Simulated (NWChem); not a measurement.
# the pair AlCNF2···PF3, step by step

Aim: the energy (singlet AlCPNF5, r2SCAN-D3(BJ)/pcseg-1), then a single-point energy (singlet AlCNF2, r2SCAN-D3(BJ)/pcseg-1), then the energy (singlet PF3, r2SCAN-D3(BJ)/pcseg-1), then the energy (singlet AlCNF2, r2SCAN-D3(BJ)/pcseg-1), then a single-point energy (singlet PF3, r2SCAN-D3(BJ)/pcseg-1) of CAlF5NP and its partners. 

The results are computed with NWChem 7.3.0.

### Step 1. The system as given

The species is AlCPNF5 (9 atoms), meant as a singlet with charge 0. The two molecules were placed rigidly side by side, at 0.9 times their contact distance; the pair isn't optimised.

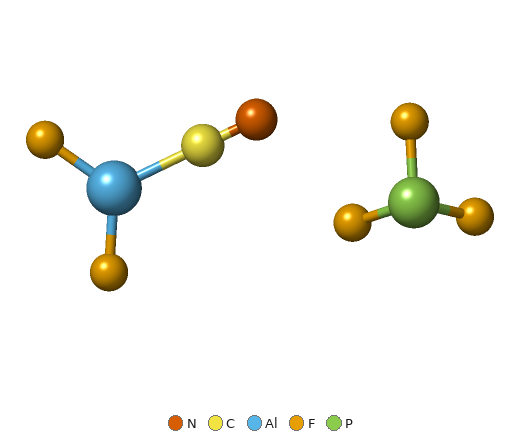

The structure, seen from a chosen angle (nitrogen orange, carbon yellow, aluminium blue, fluorine amber, phosphorus green).

### Step 2. A single-point energy at r2SCAN-D3(BJ)/pcseg-1 (run 1)

Input file sp.nw:

```
start sp
title "CAlF5NP"
memory total 2200 mb

geometry noautosym nocenter noautoz
  N     1.518520   -1.233880    1.360100
  C     0.784120   -0.637180    0.702400
  Al   -0.429680    0.349120   -0.384800
  F    -1.713380   -0.410480   -1.034200
  F    -0.159580    1.932420   -0.643500
  F     0.635340   -3.805440    1.420580
  P     0.906280   -4.411470    2.845050
  F     2.201880   -3.586320    3.177580
  F     1.617300   -5.732120    2.375810
end

basis spherical bse
  * library pcseg-1
end

dft
  xc r2scan
  disp vdw 4
  grid fine
  convergence energy 1e-08
  iterations 100
  mulliken
  print low
end

task dft
```

Started as:

```console
$ nwchem sp.nw > sp.out
```

What it wrote:

```text
[...]
 d= 0,ls=0.0,diis     1  -1175.3689028059 -1.74D+03  1.89D-02  2.25D+00     5.9
[...]
 d= 0,ls=0.0,diis    12  -1175.6114891615 -2.37D-10  1.46D-07  1.34D-09    35.0
         Total DFT energy =    -1175.611489161462
      One electron energy =    -2751.667992261711
           Coulomb energy =     1119.773648250606
    Exchange-Corr. energy =     -106.369203068332
 Nuclear repulsion energy =      562.653923725184
    Dispersion correction =       -0.001865807208
[...]
      Total Density - Mulliken Population Analysis
     ---------------------------------------------
    Atom       Charge   Shell Charges
 -----------   ------   -------------------------------------------------------
    1 N    7     7.11   2.00  0.92  0.81  2.24  1.11  0.04
    2 C    6     6.19   1.99  0.79  0.61  2.02  0.74  0.03
    3 Al  13    11.72   2.00  1.99  0.56 -0.00  5.99  0.88  0.03  0.28
    4 F    9     9.49   2.00  0.94  1.00  3.43  2.11  0.01
    5 F    9     9.49   2.00  0.94  1.00  3.43  2.11  0.01
    6 F    9     9.32   2.00  0.96  0.98  3.43  1.94  0.01
    7 P   15    14.05   2.00  2.00  1.21  0.50  5.98  1.79  0.16  0.41
    8 F    9     9.31   2.00  0.96  0.98  3.43  1.94  0.01
    9 F    9     9.32   2.00  0.96  0.97  3.43  1.95  0.01
[...]
```

Run time: 36 s. Hardware: 1 thread of Intel Xeon Platinum 8488C (Sapphire Rapids), shared host; peak memory 0.13 GiB.

### Step 3. AlCNF2: a single-point energy at r2SCAN-D3(BJ)/pcseg-1 (run 2)

Input file mol.nw:

```
start mol
memory 2200 mb

geometry units angstroms noautosym nocenter noautoz
 N     1.518520   -1.233880    1.360100
 C     0.784120   -0.637180    0.702400
 Al   -0.429680    0.349120   -0.384800
 F    -1.713380   -0.410480   -1.034200
 F    -0.159580    1.932420   -0.643500
end

basis spherical bse
 * library pcseg-1
end

dft
 xc r2scan
 disp vdw 4
 grid fine
 convergence energy 1e-08
 maxiter 100
 mulliken
 noprint "final vectors analysis"
end

task dft energy
```

Started as:

```console
$ nwchem mol.nw > mol.out
```

What it wrote:

```text
[...]
          Wavefunction type:  closed shell.
          No. of atoms     :     5
          No. of electrons :    44
[...]
          Charge           :     0
          Spin multiplicity:     1
[...]
          AO basis - number of functions:    74
[...]
              XC Information
              --------------
                      r^2SCAN Method XC Functional
               r^2SCAN metaGGA Exchange Functional  1.000
                     r^2SCAN Correlation Potential  1.000
[...]
 d= 0,ls=0.0,diis     1   -534.7422779325 -7.18D+02  2.59D-02  1.23D+00     2.1
[...]
 d= 0,ls=0.0,diis    11   -534.8803918552 -3.07D-11  3.78D-08  2.03D-11    14.2
         Total DFT energy =     -534.880391855192
      One electron energy =    -1104.722649819711
           Coulomb energy =      438.745717148898
    Exchange-Corr. energy =      -51.803372194023
 Nuclear repulsion energy =      182.900673672371
    Dispersion correction =       -0.000760662726
[...]
      Total Density - Mulliken Population Analysis
     ---------------------------------------------
    Atom       Charge   Shell Charges
 -----------   ------   -------------------------------------------------------
    1 N    7     7.09   2.00  0.92  0.79  2.24  1.11  0.03
    2 C    6     6.20   1.99  0.79  0.61  2.02  0.75  0.03
    3 Al  13    11.72   2.00  1.99  0.56 -0.00  5.99  0.88  0.03  0.28
    4 F    9     9.49   2.00  0.94  1.00  3.43  2.11  0.01
    5 F    9     9.49   2.00  0.94  1.00  3.43  2.11  0.01
[...]
```

Wall time 15 s (1 thread of Intel Xeon Platinum 8488C (Sapphire Rapids), shared host); peak memory 0.12 GiB.

### Step 4. PF3: a single-point energy at r2SCAN-D3(BJ)/pcseg-1 (run 3)

Input file a.nw:

```
start a
memory 2200 mb

geometry noautosym nocenter noautoz
   F     0.635340   -3.805440    1.420580
   P     0.906280   -4.411470    2.845050
   F     2.201880   -3.586320    3.177580
   F     1.617300   -5.732120    2.375810
end

basis spherical bse
   * library pcseg-1
end

dft
   xc r2scan
   disp vdw 4
   grid fine
   convergence energy 1e-08
   maxiter 100
   mulliken
   print low
end

task dft energy
```

Started as:

```console
$ nwchem a.nw > a.out
```

What it wrote:

```text
[...]
 d= 0,ls=0.0,diis     1   -640.6269926519 -8.31D+02  2.75D-02  1.00D+00     1.0
[...]
 d= 0,ls=0.0,diis     7   -640.7306311941 -2.76D-09  1.69D-06  3.54D-08     4.1
         Total DFT energy =     -640.730631194085
      One electron energy =    -1268.493108688833
           Coulomb energy =      491.561794469225
    Exchange-Corr. energy =      -54.561144134531
 Nuclear repulsion energy =      190.762253300925
    Dispersion correction =       -0.000426140872
[...]
      Total Density - Mulliken Population Analysis
     ---------------------------------------------
    Atom       Charge   Shell Charges
 -----------   ------   -------------------------------------------------------
    1 F    9     9.32   2.00  0.96  0.97  3.43  1.95  0.01
    2 P   15    14.05   2.00  2.00  1.21  0.51  5.98  1.78  0.16  0.41
    3 F    9     9.32   2.00  0.96  0.97  3.43  1.95  0.01
    4 F    9     9.32   2.00  0.96  0.97  3.43  1.95  0.01
[...]
```

Run time: 5.1 s. Hardware: 1 thread of Intel Xeon Platinum 8488C (Sapphire Rapids), shared host; peak memory 0.12 GiB.

### Step 5. AlCNF2 among ghost functions: a single-point energy at r2SCAN-D3(BJ)/pcseg-1 (with ghost functions) (run 4)

Input file job.nw:

```
start job
title "CAlF2N energy"
memory total 2200 mb
charge 0
geometry noautosym nocenter noautoz
  N      1.518520    -1.233880     1.360100
  C      0.784120    -0.637180     0.702400
  Al    -0.429680     0.349120    -0.384800
  F     -1.713380    -0.410480    -1.034200
  F     -0.159580     1.932420    -0.643500
  bqF      0.635340    -3.805440     1.420580
  bqP      0.906280    -4.411470     2.845050
  bqF      2.201880    -3.586320     3.177580
  bqF      1.617300    -5.732120     2.375810
end
basis spherical bse
  N library pcseg-1
  C library pcseg-1
  Al library pcseg-1
  F library pcseg-1
  bqF library F pcseg-1
  bqP library P pcseg-1
end
dft
  xc r2scan
  mult 1
  disp vdw 4
  grid fine
  convergence energy 1e-08
  maxiter 100
  mulliken
  print low
end
task dft energy
```

Started as:

```console
$ nwchem job.nw > job.out
```

What it wrote:

```text
[...]
 d= 0,ls=0.0,diis     1   -534.7428107685 -7.18D+02  1.43D-02  1.23D+00     3.1
[...]
 d= 0,ls=0.0,diis    11   -534.8809146818 -3.55D-11  2.15D-08  2.02D-11    27.4
         Total DFT energy =     -534.880914681829
      One electron energy =    -1104.710014009518
           Coulomb energy =      438.731445271658
    Exchange-Corr. energy =      -51.802258953614
 Nuclear repulsion energy =      182.900673672371
    Dispersion correction =       -0.000760662726
[...]
      Total Density - Mulliken Population Analysis
     ---------------------------------------------
    Atom       Charge   Shell Charges
 -----------   ------   -------------------------------------------------------
    1 N    7     7.10   2.00  0.92  0.81  2.24  1.11  0.03
    2 C    6     6.20   1.99  0.79  0.61  2.02  0.74  0.03
    3 Al  13    11.72   2.00  1.99  0.56 -0.01  5.99  0.88  0.03  0.28
    4 F    9     9.49   2.00  0.94  1.00  3.43  2.11  0.01
    5 F    9     9.49   2.00  0.94  1.00  3.43  2.11  0.01
    6 X    0    -0.00   0.00  0.00  0.00  0.00 -0.00 -0.00
    7 X    0     0.00  -0.00 -0.00 -0.00  0.00 -0.00  0.00  0.00  0.00
    8 X    0     0.00  -0.00 -0.00 -0.00 -0.00  0.00  0.00
    9 X    0    -0.00   0.00  0.00 -0.00  0.00 -0.00 -0.00
[...]
```

It took 28 s on 1 thread of Intel Xeon Platinum 8488C (Sapphire Rapids), shared host; peak memory 0.13 GiB.

### Step 6. PF3 among ghost functions: the energy at r2SCAN-D3(BJ)/pcseg-1 (with ghost functions) (run 5)

Input file sp.nw:

```
echo
start sp
memory 2200 mb

geometry units angstrom noautosym nocenter noautoz
  F      0.635340    -3.805440     1.420580
  P      0.906280    -4.411470     2.845050
  F      2.201880    -3.586320     3.177580
  F      1.617300    -5.732120     2.375810
  bqN      1.518520    -1.233880     1.360100
  bqC      0.784120    -0.637180     0.702400
  bqAl    -0.429680     0.349120    -0.384800
  bqF     -1.713380    -0.410480    -1.034200
  bqF     -0.159580     1.932420    -0.643500
end

basis spherical bse
  F library pcseg-1
  P library pcseg-1
  bqN library N pcseg-1
  bqC library C pcseg-1
  bqAl library Al pcseg-1
  bqF library F pcseg-1
end

dft
  xc r2scan
  disp vdw 4
  grid fine
  convergence energy 1e-08
  iterations 100
  mulliken
  noprint "final vectors analysis"
end

task dft
```

Started as:

```console
$ nwchem sp.nw > sp.out
```

What it wrote:

```text
[...]
          Wavefunction type:  closed shell.
          No. of atoms     :     9
          No. of electrons :    42
[...]
          Charge           :     0
          Spin multiplicity:     1
[...]
          AO basis - number of functions:   134
[...]
              XC Information
              --------------
                      r^2SCAN Method XC Functional
               r^2SCAN metaGGA Exchange Functional  1.000
                     r^2SCAN Correlation Potential  1.000
[...]
 d= 0,ls=0.0,diis     1   -640.6278491290 -8.31D+02  1.23D-02  1.00D+00     3.8
[...]
 d= 0,ls=0.0,diis     8   -640.7315700303 -2.85D-09  1.39D-07  5.16D-10    19.9
         Total DFT energy =     -640.731570030301
      One electron energy =    -1268.460403797031
           Coulomb energy =      491.525133225642
    Exchange-Corr. energy =      -54.558126618964
 Nuclear repulsion energy =      190.762253300925
    Dispersion correction =       -0.000426140872
[...]
      Total Density - Mulliken Population Analysis
     ---------------------------------------------
    Atom       Charge   Shell Charges
 -----------   ------   -------------------------------------------------------
    1 F    9     9.32   2.00  0.96  0.98  3.43  1.94  0.01
    2 P   15    14.04   2.00  2.00  1.21  0.50  5.98  1.79  0.16  0.41
    3 F    9     9.32   2.00  0.96  0.98  3.43  1.95  0.01
    4 F    9     9.31   2.00  0.96  0.97  3.43  1.94  0.01
    5 X    0     0.00  -0.00 -0.00 -0.00  0.00  0.00  0.00
    6 X    0     0.00  -0.00 -0.00  0.00 -0.00  0.00  0.00
    7 X    0     0.00   0.00 -0.00 -0.00  0.00 -0.00 -0.00  0.00 -0.00
    8 X    0    -0.00  -0.00 -0.00  0.00 -0.00 -0.00 -0.00
    9 X    0    -0.00  -0.00 -0.00  0.00 -0.00 -0.00 -0.00
[...]
```

It took 21 s on 1 thread of Intel Xeon Platinum 8488C (Sapphire Rapids), shared host; peak memory 0.13 GiB.

### Step 7. What came out

| quantity | value |
| --- | --- |
| run 1, r2SCAN-D3(BJ)/pcseg-1: total energy | -1175.61149 Eh |
| run 1, r2SCAN-D3(BJ)/pcseg-1: dispersion energy | -4.90 kJ/mol |
| AlCNF2: total energy | -534.88039 Eh |
| AlCNF2: dipole moment | 1.58 D |
| AlCNF2: dispersion energy | -2.00 kJ/mol |
| PF3: total energy | -640.73063 Eh |
| PF3: dispersion energy | -1.12 kJ/mol |
| AlCNF2 among ghost functions: total energy | -534.88091 Eh |
| AlCNF2 among ghost functions: dispersion energy | -2.00 kJ/mol |
| PF3 among ghost functions: total energy | -640.73157 Eh |
| PF3 among ghost functions: dipole moment | 1.09 D |
| PF3 among ghost functions: dispersion energy | -1.12 kJ/mol |
| interaction energy of the rigid parts AlCNF2 and PF3 (parts in their own basis; closest atoms 2.72 Å apart) | -0.013 eV |
| interaction energy of the rigid parts AlCNF2 and PF3 (parts in the whole basis, counterpoise; closest atoms 2.72 Å apart) | 0.027 eV |

The interaction energy of the rigid parts AlCNF2 and PF3 (parts in their own basis; closest atoms 2.72 Å apart) is −0.01 eV (−1.2 kJ/mol). Without counterpoise this holds the superposition error of the basis. The interaction energy of the rigid parts AlCNF2 and PF3 (parts in the whole basis, counterpoise; closest atoms 2.72 Å apart) is 0.03 eV (2.6 kJ/mol): the parts repel at this shape. The basis-set superposition error is 3.8 kJ/mol. It is larger than the uncorrected attraction, which is thus an artefact of the basis. Mulliken charges (run 1, r2SCAN-D3(BJ)/pcseg-1) run from -0.49 on F4 to +1.28 on Al3; they depend strongly on the basis. Mulliken charges (AlCNF2) run from -0.49 on F4 to +1.28 on Al3; they depend strongly on the basis.
